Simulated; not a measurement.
# SbAsF2: from a guess to a relaxed structure, part 2 of 3

Where does this trial cell of SbAsF2 go when cell and atoms are let free?

DFT PBE, scalar-relativistic, plane waves, PAW. The steps go on from the part before.

### Step 3. Rough relaxation on the coarse mesh

input.yaml reads:

```yaml
crystal:
  lattice:
    - [-2.24612621, 2.24612621, 4.45565157]
    - [2.24612621, -2.24612621, 4.45565157]
    - [2.24612621, 2.24612621, -4.45565157]
  atoms:
    - { symbol: Sb, position: [0.0, 0.0, 0.0] }
    - { symbol: As, position: [0.5, 0.5, 0.0] }
    - { symbol: F, position: [0.75, 0.25, 0.5] }
    - { symbol: F, position: [0.25, 0.75, 0.5] }
basis:
  ecutwfc: 420
kpoints:
  mp_grid: { grid: [6, 6, 6] }
hamiltonian:
  xc: pbe
scf:
  occupations: { method: gaussian, width: 0.1 }
  lower_state_search: "off"
output:
  forces: true
  stress: true
  eigenvalues: true
relax:
  adjacent_minimum: "off"
  f_tol: 0.04
  max_steps: 70
  cell: { stress_tol: 0.4 }
```

On the command line:

```sh
dft run input.yaml --threads 1 --pin off --max-ram 2560MiB --backend cpu --events-out ev --progress --plain --runs-dir out
```

Log:

```text
Warning: RAYON_NUM_THREADS=1 ignored (pool sized by the plan → 1); use --threads N
Engine: dft, aarch64-unknown-linux-gnu
Pseudopotentials: kind: paw
Pseudopotential: Sb, paw, valence charge 15, recommended cutoff 420 eV (normal), Sb.paw
Pseudopotential: As, paw, valence charge 15, recommended cutoff 420 eV (normal), As.paw
Pseudopotential: F, paw, valence charge 7, recommended cutoff 420 eV (normal), F.paw
Functional definition: PBE
  parameter kappa = 0.804
  parameter beta = 0.06672455060314922
  exchange = pbe_x(kappa = kappa, mu = beta*pi^2/3)
  correlation = pbe_c(beta = beta)
Crystal: 4 atoms, lattice volume = 89.917 Å³
Basis set: ecut = 420 eV, 1775 PW (Γ), exchange–correlation on 80×80×80 points (8 copies of the dense FFT grid, shifted against one another)
Bands: 27, of which v1, the nominal top of the filled ones, is band 22 counted from 1 (21 counted from 0)
Symmetry: 16 space group operations
Space group: I4/mmm (ITA 139), of the structure as read, at distance tolerance 4.5e-5 Å
k-points: 30 of 216
Non-local potential: Sb, projectors of the file, l = 0: 2, l = 1: 2, l = 2: 2, l = 3: 2
Non-local potential: As, projectors of the file, l = 0: 2, l = 1: 2, l = 2: 3, l = 3: 1
Non-local potential: F, projectors of the file, l = 0: 2, l = 1: 2, l = 2: 1
PAW form: soft (Blöchl's): semilocal exchange-correlation on the pseudo side does not see the compensation charge
PAW one-centre angular grid: Sb, 590 points (default); XC on 64 Gauss nodes
PAW one-centre angular grid: As, 590 points (default); XC on 64 Gauss nodes
PAW one-centre angular grid: F, 110 points (default); XC on 64 Gauss nodes
Initial density: superposition of atomic densities (neutral atoms: chi_scale 0, normalization atom), corrected by the library's trained network
Initial wavefunctions: pseudopotential atomic-orbital guess
Functional: x = pbe(κ = 0.804, μ = 0.2195149727645171), c = pbe(β = 0.06672455060314922)
SCF iter   1: F=—  HF=-12953.427447 eV  |F-HF|=—  |Δ(HF+E_count)|=         —  Δρ=5.09e-3  dr2=3.57e-2  ethr=1.77e-3  ⟨swp⟩=6.8  Hψ=3703  notcnv=0
preconditioner: auto → LDOS  [metal: Δε(μ)=0.046 eV  Ē_g=6.701 eV  σ=0.100 eV  W_gap=0.24  n_scr=14 (ndim 8)  ℏωp=17.5 eV  f_vac=0.015  D(μ)=2.72/eV (n_scr^D=14)  β→1.0]
SCF iter   2: F=—  HF=-12953.421575 eV  |F-HF|=—  |Δ(HF+E_count)|=   5.87e-3  Δρ=8.55e-4  dr2=1.42e-3  ethr=8.11e-5  ⟨swp⟩=1.4  Hψ=1087  notcnv=0  defer=4
SCF iter   3: F=—  HF=-12953.421477 eV  |F-HF|=—  |Δ(HF+E_count)|=   9.83e-5  Δρ=7.25e-4  dr2=2.88e-4  ethr=3.22e-6  ⟨swp⟩=2.0  Hψ=1456  notcnv=0  defer=4
SCF iter   4: F=—  HF=-12953.421441 eV  |F-HF|=—  |Δ(HF+E_count)|=   3.58e-5  Δρ=1.06e-4  dr2=1.53e-5  ethr=6.54e-7  ⟨swp⟩=2.0  Hψ=1449  notcnv=0  defer=4
SCF iter   5: F=—  HF=-12953.421439 eV  |F-HF|=—  |Δ(HF+E_count)|=   1.92e-6  Δρ=3.87e-5  dr2=1.18e-6  ethr=3.48e-8  ⟨swp⟩=2.0  Hψ=1456  notcnv=0  defer=4
SCF iter   6: F=-12953.421440 eV  HF=-12953.421440 eV  |F-HF|=5.01e-8  |Δ(HF+E_count)|=   5.90e-7  Δρ=9.50e-6  dr2=8.03e-8  ethr=2.27e-10  ⟨swp⟩=8.9  Hψ=3907  notcnv=0
SCF 1 converged in 6 iterations: F = -12953.421440 eV  dr2 = 8.03e-8
relax step   1: F+E_penalty+E_count = -12953.42143968 eV  Δ(F+E_penalty+E_count) = +0.000e0 eV  max|allowed force component| = 8.674e-19 eV/Å  Δτ_max = 0.0000 Å  P = -13.033 GPa  Ω = 89.917 Å³  (6 SCF iters, dr2 threshold 1.00e-7 eV, accepted)
Crystal: 4 atoms, lattice volume = 77.754 Å³
Basis set: ecut = 420 eV, 1487 PW (Γ), exchange–correlation on 80×80×80 points (8 copies of the dense FFT grid, shifted against one another)
Initial density: handed on by an earlier stage of this run
Initial wavefunctions: those handed on with the density
iter 1 solved again at ethr=1.67e-3 eV; its pass at ethr=3.10e-3 eV (dr2=7.34e-1 eV) is discarded
SCF iter   1: F=—  HF=-12954.510873 eV  |F-HF|=—  |Δ(HF+E_count)|=         —  Δρ=2.53e-2  dr2=7.35e-1  ethr=1.67e-3  ⟨swp⟩=1.0  Hψ=4323  notcnv=0
preconditioner: auto → none  [insulator: Δε(μ)=0.141 eV  Ē_g=7.143 eV  σ=0.100 eV  W_gap=0.64  n_scr=14 (ndim 8)  ℏωp=18.8 eV  f_vac=0.005  D(μ)=1.48/eV (n_scr^D=10)  ε∞_Penn≈8.0]
SCF iter   2: F=—  HF=-12954.382411 eV  |F-HF|=—  |Δ(HF+E_count)|=   1.28e-1  Δρ=9.25e-3  dr2=1.23e-1  ethr=1.67e-3  ⟨swp⟩=2.0  Hψ=944  notcnv=0
SCF iter   3: F=—  HF=-12954.355490 eV  |F-HF|=—  |Δ(HF+E_count)|=   2.69e-2  Δρ=1.35e-3  dr2=1.54e-3  ethr=2.80e-4  ⟨swp⟩=1.7  Hψ=1107  notcnv=0  defer=21
SCF iter   4: F=—  HF=-12954.355496 eV  |F-HF|=—  |Δ(HF+E_count)|=   5.82e-6  Δρ=3.42e-4  dr2=5.02e-5  ethr=3.50e-6  ⟨swp⟩=2.0  Hψ=1077  notcnv=0  defer=21
SCF iter   5: F=—  HF=-12954.355539 eV  |F-HF|=—  |Δ(HF+E_count)|=   4.38e-5  Δρ=5.72e-5  dr2=2.32e-6  ethr=1.14e-7  ⟨swp⟩=2.0  Hψ=1454  notcnv=0  defer=21
SCF iter   6: F=-12954.355541 eV  HF=-12954.355541 eV  |F-HF|=1.28e-7  |Δ(HF+E_count)|=   1.50e-6  Δρ=2.12e-5  dr2=1.64e-7  ethr=9.09e-10  ⟨swp⟩=9.4  Hψ=4022  notcnv=0
SCF 2 converged in 6 iterations: F = -12954.355541 eV  dr2 = 1.64e-7
relax step   2: F+E_penalty+E_count = -12954.35554112 eV  Δ(F+E_penalty+E_count) = -9.341e-1 eV  max|allowed force component| = 1.735e-18 eV/Å  Δτ_max = 0.0000 Å  P = -10.405 GPa  Ω = 77.754 Å³  energy of the carried Pulay correction = +2.352e-2 eV  (6 SCF iters, dr2 threshold 4.00e-7 eV, accepted)
Crystal: 4 atoms, lattice volume = 66.387 Å³
Basis set: ecut = 420 eV, 1313 PW (Γ), exchange–correlation on 80×80×80 points (8 copies of the dense FFT grid, shifted against one another)
iter 1 solved again at ethr=1.67e-3 eV; its pass at ethr=3.10e-3 eV (dr2=7.36e-1 eV) is discarded
SCF iter   1: F=—  HF=-12955.085759 eV  |F-HF|=—  |Δ(HF+E_count)|=         —  Δρ=2.68e-2  dr2=7.37e-1  ethr=1.67e-3  ⟨swp⟩=1.0  Hψ=4279  notcnv=0
preconditioner: auto → Kerker (q_TF=auto, 2.548 Å⁻¹)  [metal: Δε(μ)=0.087 eV  Ē_g=10.956 eV  σ=0.100 eV  W_gap=0.43  n_scr=14 (ndim 8)  ℏωp=22.3 eV  f_vac=0.000  D(μ)=1.07/eV (n_scr^D=2)]
SCF iter   2: F=—  HF=-12954.981689 eV  |F-HF|=—  |Δ(HF+E_count)|=   1.04e-1  Δρ=1.28e-2  dr2=2.59e-1  ethr=1.67e-3  ⟨swp⟩=1.9  Hψ=934  notcnv=0
SCF iter   3: F=—  HF=-12954.914651 eV  |F-HF|=—  |Δ(HF+E_count)|=   6.70e-2  Δρ=3.97e-3  dr2=3.36e-2  ethr=5.89e-4  ⟨swp⟩=2.0  Hψ=1135  notcnv=0  defer=19
SCF iter   4: F=—  HF=-12954.904824 eV  |F-HF|=—  |Δ(HF+E_count)|=   9.83e-3  Δρ=1.43e-3  dr2=1.43e-3  ethr=7.63e-5  ⟨swp⟩=2.0  Hψ=1534  notcnv=0  defer=21
SCF iter   5: F=—  HF=-12954.904167 eV  |F-HF|=—  |Δ(HF+E_count)|=   6.57e-4  Δρ=8.36e-4  dr2=4.44e-4  ethr=3.24e-6  ⟨swp⟩=2.0  Hψ=1417  notcnv=0  defer=21
SCF iter   6: F=—  HF=-12954.904312 eV  |F-HF|=—  |Δ(HF+E_count)|=   1.45e-4  Δρ=1.85e-4  dr2=3.61e-5  ethr=1.01e-6  ⟨swp⟩=2.0  Hψ=1351  notcnv=0  defer=21
SCF iter   7: F=—  HF=-12954.904339 eV  |F-HF|=—  |Δ(HF+E_count)|=   2.65e-5  Δρ=5.27e-5  dr2=2.85e-6  ethr=8.20e-8  ⟨swp⟩=2.0  Hψ=1078  notcnv=0  defer=21
SCF iter   8: F=-12954.904340 eV  HF=-12954.904340 eV  |F-HF|=9.47e-9  |Δ(HF+E_count)|=   1.33e-6  Δρ=1.18e-5  dr2=1.14e-7  ethr=9.09e-10  ⟨swp⟩=9.2  Hψ=3659  notcnv=0
SCF 3 converged in 8 iterations: F = -12954.904340 eV  dr2 = 1.14e-7
relax step   3: F+E_penalty+E_count = -12954.90434035 eV  Δ(F+E_penalty+E_count) = -5.488e-1 eV  max|allowed force component| = 5.855e-18 eV/Å  Δτ_max = 0.0000 Å  P = -3.096 GPa  Ω = 66.387 Å³  energy of the carried Pulay correction = +4.882e-2 eV  (8 SCF iters, dr2 threshold 4.00e-7 eV, accepted)
Crystal: 4 atoms, lattice volume = 62.610 Å³
Basis set: ecut = 420 eV, 1241 PW (Γ), exchange–correlation on 80×80×80 points (8 copies of the dense FFT grid, shifted against one another)
iter 1 solved again at ethr=2.42e-4 eV; its pass at ethr=3.10e-3 eV (dr2=1.06e-1 eV) is discarded
SCF iter   1: F=—  HF=-12954.964038 eV  |F-HF|=—  |Δ(HF+E_count)|=         —  Δρ=1.01e-2  dr2=1.06e-1  ethr=2.42e-4  ⟨swp⟩=1.0  Hψ=4197  notcnv=0
preconditioner: auto → Kerker (q_TF=auto, 2.573 Å⁻¹)  [metal: Δε(μ)=0.042 eV  Ē_g=11.612 eV  σ=0.100 eV  W_gap=0.23  n_scr=14 (ndim 8)  ℏωp=23.0 eV  f_vac=0.000  D(μ)=1.72/eV (n_scr^D=10)]
SCF iter   2: F=—  HF=-12954.947987 eV  |F-HF|=—  |Δ(HF+E_count)|=   1.61e-2  Δρ=4.87e-3  dr2=3.76e-2  ethr=2.41e-4  ⟨swp⟩=1.5  Hψ=832  notcnv=0
SCF iter   3: F=—  HF=-12954.937684 eV  |F-HF|=—  |Δ(HF+E_count)|=   1.03e-2  Δρ=1.57e-3  dr2=4.65e-3  ethr=8.54e-5  ⟨swp⟩=1.1  Hψ=814  notcnv=0
SCF iter   4: F=—  HF=-12954.936344 eV  |F-HF|=—  |Δ(HF+E_count)|=   1.34e-3  Δρ=5.42e-4  dr2=1.91e-4  ethr=1.06e-5  ⟨swp⟩=2.0  Hψ=1655  notcnv=0
SCF iter   5: F=—  HF=-12954.936273 eV  |F-HF|=—  |Δ(HF+E_count)|=   7.15e-5  Δρ=3.05e-4  dr2=5.25e-5  ethr=4.33e-7  ⟨swp⟩=2.0  Hψ=1454  notcnv=0
SCF iter   6: F=—  HF=-12954.936293 eV  |F-HF|=—  |Δ(HF+E_count)|=   2.05e-5  Δρ=6.67e-5  dr2=3.59e-6  ethr=1.19e-7  ⟨swp⟩=2.1  Hψ=1389  notcnv=0
SCF iter   7: F=-12954.936296 eV  HF=-12954.936296 eV  |F-HF|=2.14e-8  |Δ(HF+E_count)|=   2.31e-6  Δρ=1.59e-5  dr2=2.26e-7  ethr=9.09e-10  ⟨swp⟩=5.4  Hψ=3552  notcnv=0
SCF 4 converged in 7 iterations: F = -12954.936296 eV  dr2 = 2.26e-7
relax step   4: F+E_penalty+E_count = -12954.93629561 eV  Δ(F+E_penalty+E_count) = -3.196e-2 eV  max|allowed force component| = 1.518e-18 eV/Å  Δτ_max = 0.0000 Å  P = +1.503 GPa  Ω = 62.610 Å³  energy of the carried Pulay correction = +5.804e-2 eV  (7 SCF iters, dr2 threshold 4.00e-7 eV, accepted)
Crystal: 4 atoms, lattice volume = 63.681 Å³
Basis set: ecut = 420 eV, 1249 PW (Γ), exchange–correlation on 80×80×80 points (8 copies of the dense FFT grid, shifted against one another)
iter 1 solved again at ethr=2.09e-5 eV; its pass at ethr=3.10e-3 eV (dr2=9.21e-3 eV) is discarded
SCF iter   1: F=—  HF=-12954.941121 eV  |F-HF|=—  |Δ(HF+E_count)|=         —  Δρ=2.96e-3  dr2=9.42e-3  ethr=2.09e-5  ⟨swp⟩=1.1  Hψ=4234  notcnv=0
preconditioner: auto → Kerker (q_TF=auto, 2.565 Å⁻¹)  [metal: Δε(μ)=0.032 eV  Ē_g=11.686 eV  σ=0.100 eV  W_gap=0.18  n_scr=14 (ndim 8)  ℏωp=22.8 eV  f_vac=0.000  D(μ)=1.96/eV (n_scr^D=14)]
SCF iter   2: F=—  HF=-12954.939669 eV  |F-HF|=—  |Δ(HF+E_count)|=   1.45e-3  Δρ=1.41e-3  dr2=3.29e-3  ethr=2.09e-5  ⟨swp⟩=1.0  Hψ=810  notcnv=0
SCF iter   3: F=—  HF=-12954.938756 eV  |F-HF|=—  |Δ(HF+E_count)|=   9.13e-4  Δρ=4.64e-4  dr2=4.20e-4  ethr=7.47e-6  ⟨swp⟩=1.2  Hψ=815  notcnv=0
SCF iter   4: F=—  HF=-12954.938633 eV  |F-HF|=—  |Δ(HF+E_count)|=   1.23e-4  Δρ=1.62e-4  dr2=1.76e-5  ethr=9.54e-7  ⟨swp⟩=2.0  Hψ=1474  notcnv=0
SCF iter   5: F=—  HF=-12954.938632 eV  |F-HF|=—  |Δ(HF+E_count)|=   5.06e-7  Δρ=9.11e-5  dr2=4.97e-6  ethr=4.00e-8  ⟨swp⟩=2.0  Hψ=1401  notcnv=0
SCF iter   6: F=-12954.938634 eV  HF=-12954.938634 eV  |F-HF|=1.91e-7  |Δ(HF+E_count)|=   1.85e-6  Δρ=2.05e-5  dr2=3.49e-7  ethr=9.09e-10  ⟨swp⟩=3.7  Hψ=3672  notcnv=0
the search or the solves at the SCF's close seem to have found levels that the self-consistency loop had missed (the run counts 1). By its estimate they hold under 1e-12 electrons; where the run keeps them, the occupations were computed again with them
SCF 5 converged in 6 iterations: F = -12954.938634 eV  dr2 = 3.49e-7
relax step   5: F+E_penalty+E_count = -12954.93863414 eV  Δ(F+E_penalty+E_count) = -2.339e-3 eV  max|allowed force component| = 7.589e-19 eV/Å  Δτ_max = 0.0000 Å  P = +0.020 GPa  Ω = 63.681 Å³  energy of the carried Pulay correction = +5.537e-2 eV  (6 SCF iters, dr2 threshold 4.00e-7 eV, accepted)
Basis set: ecut = 420 eV, 1249 PW (Γ), exchange–correlation on 72×72×72 points (8 copies of the dense FFT grid, shifted against one another)
Initial wavefunctions: pseudopotential atomic-orbital guess (no wavefunctions were taken with the density)
iter 1 solved again at ethr=1.79e-7 eV; its pass at ethr=3.10e-3 eV (dr2=7.86e-5 eV) is discarded
SCF iter   1: F=—  HF=-12954.926167 eV  |F-HF|=—  |Δ(HF+E_count)|=         —  Δρ=6.96e-4  dr2=4.42e-5  ethr=1.79e-7  ⟨swp⟩=2.7  Hψ=5400  notcnv=0
preconditioner: auto → Kerker (q_TF=auto, 2.565 Å⁻¹)  [metal: Δε(μ)=0.003 eV  Ē_g=11.640 eV  σ=0.100 eV  W_gap=0.02  n_scr=14 (ndim 8)  ℏωp=22.8 eV  f_vac=0.000  D(μ)=2.00/eV (n_scr^D=14)]
SCF iter   2: F=—  HF=-12954.926195 eV  |F-HF|=—  |Δ(HF+E_count)|=   2.76e-5  Δρ=3.20e-4  dr2=8.70e-6  ethr=1.00e-7  ⟨swp⟩=2.0  Hψ=1148  notcnv=0
SCF iter   3: F=—  HF=-12954.926214 eV  |F-HF|=—  |Δ(HF+E_count)|=   1.93e-5  Δρ=6.90e-5  dr2=9.61e-7  ethr=1.98e-8  ⟨swp⟩=2.0  Hψ=1159  notcnv=0
SCF iter   4: F=—  HF=-12954.926215 eV  |F-HF|=—  |Δ(HF+E_count)|=   1.19e-6  Δρ=9.09e-6  dr2=5.18e-8  ethr=2.18e-9  ⟨swp⟩=2.0  Hψ=1437  notcnv=0
SCF iter   5: F=—  HF=-12954.926215 eV  |F-HF|=—  |Δ(HF+E_count)|=   4.79e-8  Δρ=4.18e-6  dr2=1.49e-8  ethr=1.18e-10  ⟨swp⟩=2.0  Hψ=1464  notcnv=0
SCF iter   6: F=-12954.926215 eV  HF=-12954.926215 eV  |F-HF|=3.89e-10  |Δ(HF+E_count)|=  7.28e-11  Δρ=1.12e-6  dr2=1.15e-9  ethr=5.82e-12  ⟨swp⟩=3.0  Hψ=3092  notcnv=0
SCF 6 converged in 6 iterations: F = -12954.926215 eV  dr2 = 1.15e-9
relax step   6: F+E_penalty+E_count = -12954.92621516 eV  Δ(F+E_penalty+E_count) = +1.242e-2 eV  max|allowed force component| = 1.084e-18 eV/Å  Δτ_max = 0.0000 Å  P = -0.352 GPa  Ω = 63.681 Å³  stress off target by 3.75e-1 GPa  SCF on the basis re-selected at this cell (its energy is not comparable with the rows above)  (6 SCF iters)
basis re-selected at this cell: Δ(F+E_penalty+E_count) = +1.242e-2 eV, ΔP = -0.372 GPa vs the last step (what re-selecting the basis moved, of the pressure what is left beyond the Pulay correction that the steps carried, after the strain that the cell walked since its last selection, with what the two solves' SCF thresholds leave and, on support functions, any second-order correction that the steps lacked; it is no measure of the basis error at this ecutwfc). The dense FFT grid was sized anew with the basis: this SCF ran on 36×36×36 points, the steps before it on 40×40×40, so part of this shift can come from that change (see relax.cell in the input reference). This SCF's stress stands 3.75e-1 GPa from its target on what of the cell is left free (relax.cell.stress_tol is 4.00e-1 GPa) and its largest allowed force component is 1.08e-18 eV/Å (relax.f_tol is 4.00e-2 eV/Å): within both
SCF converged after 6 iterations
Free energy (F): -12954.926215 eV
Harris-Foulkes:  -12954.926215 eV  (|F-HF|=3.89e-10)
Internal energy: -12954.916234 eV  (E = F + TS)
E sigma→0 (E₀):  -12954.921225 eV
Entropy (-TS):   -0.009981 eV (-2.495 meV/atom)
Fermi energy:    9.468852 eV
--- Per-component energies (eV) ---
  E_band       = -429.237356
  E_kinetic    = 717.314743
  E_local      = -3906.484405  (includes V_loc(G=0)·N_el)
  E_nonlocal   = -163.686925
  E_hartree    = 1844.776109
  E_xc         = -375.944229
  E_vxc        = -378.086713  (∫ρ·V_xc dr)
  E_paw        = -6807.312229  (= ΣΔE_a)
  E_vpaw       = -387.850193  (= ΣTr[D̂ρ^β])
  E_aug_tail   = 0.004062  (compensation charges beyond the density's cutoff)
  E_ewald      = -4263.583360
  E_smearing   = -0.009981  (= −TS)
  E_closure    = 0.000000  (closes the sum)
  Σ components = -12954.926215   (vs F -12954.926215, Δ=0.00e0)
--- Forces (eV/Å), atoms counted from 1 ---
  atom   1  Sb     0.00000000     0.00000000     0.00000000
  atom   2  As    -0.00000000     0.00000000     0.00000000
  atom   3  F     -0.00000000    -0.00000000     0.00000000
  atom   4  F      0.00000000    -0.00000000     0.00000000
  max |Σ_I F_I| component: 2.60e-18 eV/Å
--- Stress (GPa, compression-positive) ---
       -0.340738       0.000000       0.000000
        0.000000      -0.340738       0.000000
        0.000000       0.000000      -0.374748
  P = ⅓ Tr σ = -0.3521 GPa (-3.521 kbar)
--- Band table (eV; the first three rows and the last of 30) ---
  k-point 0: bands = ["-26.8631", "-26.7978", "-26.7978", "-26.6258", "-26.6189", "-20.3275", "-20.2569", "-20.2569", "-20.1107", "-20.1093", "-13.2629", "-12.6966", "-2.7189", "3.6560", "3.8751", "4.8461", "4.8461", "5.2090", "6.1704", "6.1704", "6.7440", "6.7440", "10.2429", "11.3075", "15.2124", "15.2124", "15.9721"]
  k-point 1: bands = ["-26.8628", "-26.7979", "-26.7979", "-26.6255", "-26.6183", "-20.3257", "-20.2583", "-20.2573", "-20.1128", "-20.1070", "-13.1854", "-12.7489", "-2.3823", "2.1951", "4.1578", "4.2587", "4.4575", "5.2104", "5.7211", "6.2416", "7.4210", "9.2918", "10.3849", "11.3542", "11.6410", "15.4994", "16.7898"]
  k-point 2: bands = ["-26.8625", "-26.7982", "-26.7980", "-26.6256", "-26.6173", "-20.3217", "-20.2611", "-20.2581", "-20.1189", "-20.0994", "-13.0259", "-12.8510", "-1.5453", "0.8793", "3.1779", "3.8112", "4.8175", "4.9544", "6.0137", "6.3820", "7.6639", "7.9388", "10.3158", "11.4771", "13.7612", "16.3367", "17.6203"]
  k-point 29: bands = ["-26.8630", "-26.7978", "-26.7978", "-26.6258", "-26.6189", "-20.3271", "-20.2559", "-20.2559", "-20.1125", "-20.1092", "-13.1864", "-12.7028", "-3.2936", "3.1229", "3.9579", "3.9579", "5.5955", "6.2787", "6.2787", "6.4516", "7.2192", "8.1998", "8.1998", "12.8201", "14.4242", "14.9133", "14.9133"]
--- Relaxed structure (5 steps of the walk, 5 accepted, 1 SCFs on fresh bases) ---
  F+E_penalty+E_count = -12954.92621516 eV   max|allowed force component| = 1.084e-18 eV/Å   (the final SCF, on the basis selected at the relaxed cell)
  cell:  # Å, volume = 63.6808 Å³
    - [-2.0045648120123465, 2.0045648120123465, 3.961943693550927]
    - [2.0045648120123465, -2.0045648120123465, 3.961943693550927]
    - [2.0045648120123465, 2.0045648120123465, -3.961943693550927]
  atoms:
    - { symbol: Sb, position: [-7.55964732063527e-37, -3.07960749728951e-36, -3.5796658815643524e-36] }
    - { symbol: As, position: [0.5, 0.5, 3.6977715493363037e-35] }
    - { symbol: F, position: [0.75, 0.25, 0.5] }
    - { symbol: F, position: [0.25, 0.75, 0.5] }
```

It took 24 s on 1 thread of Arm Neoverse V2, shared host; peak memory 0.41 GiB.

Relaxation path:

| step | E - E(step 1) (eV/cell) | largest force component (eV/Å) | pressure (GPa) | volume (Å³) |
| --- | --- | --- | --- | --- |
| 1 | 0.0000 | 0.0000 | -13.03 | 89.92 |
| 2 | -0.9341 | 0.0000 | -10.40 | 77.75 |
| 3 | -1.4829 | 0.0000 | -3.10 | 66.39 |
| 4 | -1.5149 | 0.0000 | 1.50 | 62.61 |
| 5 | -1.5172 | 0.0000 | 0.02 | 63.68 |
| 6 | -1.5048 | 0.0000 | -0.35 | 63.68 |

Step 1 is the start. Step 6 repeats the geometry before it on a plane-wave basis chosen anew for that cell, so its energy need not be comparable with the rows above.

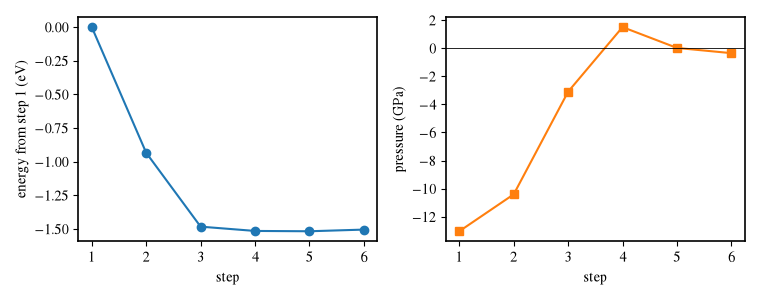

Energy and pressure along the relaxation.

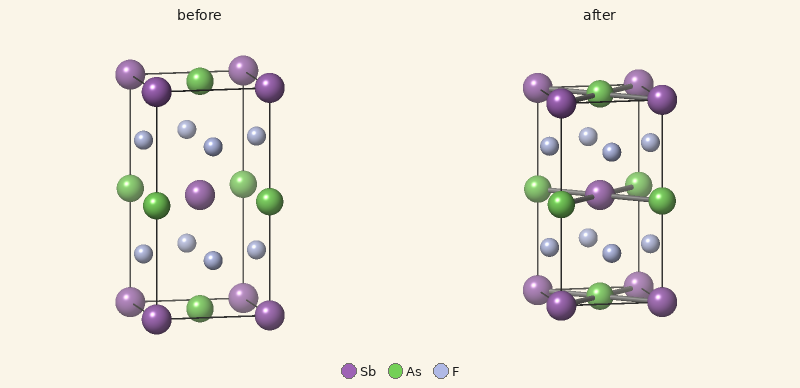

The structure before (left) and after (right) the relaxation, drawn at the same scale.

Lengths and angles in the start's conventional setting:

|  | before | after | change |
| --- | --- | --- | --- |
| a (Å) | 4.492 | 4.009 | -10.8 % |
| b (Å) | 4.492 | 4.009 | -10.8 % |
| c (Å) | 8.911 | 7.924 | -11.1 % |
| volume (Å³/atom) | 22.48 | 15.92 | -29.2 % |
| shortest distance (Å) | 3.164 | 2.818 | -10.9 % |
| space group (0.01 Å) | I4/mmm | I4/mmm | same |

The run keeps the 16 symmetry operations of the start, so it could not have lowered the symmetry.

[end of part 2 of 3]
